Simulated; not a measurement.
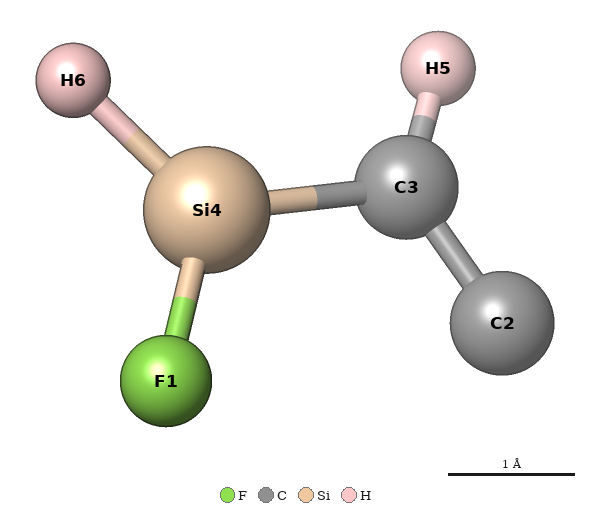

Orthographic view. Distant atoms are faded towards the background colour. State: charge +1, singlet. The geometry was computed by an optimisation with PBE-D4/def2-SVP. No frequency run is at hand to confirm it as a minimum.

Give the geometry as a Z-matrix, atoms in numerical order, with these reference atoms: 2 to 1; 3 to 2, 1; 4 to 1, 3, 2; 5 to 3, 2, 4; 6 to 4, 1, 3.

```
F  
C    1   3.078
C    2   1.330   1    70.4
Si   1   1.588   3    32.7   2   180.0
H    3   1.114   2   127.1   4   179.9
H    4   1.483   1   115.9   3   179.9
```

Time and hardware: the run behind this (6 atoms in its input) needed 7.5 s (wall time) on 2 threads of Intel Xeon Platinum 8488C. The host was shared, so the time is rough. The program was a development build.
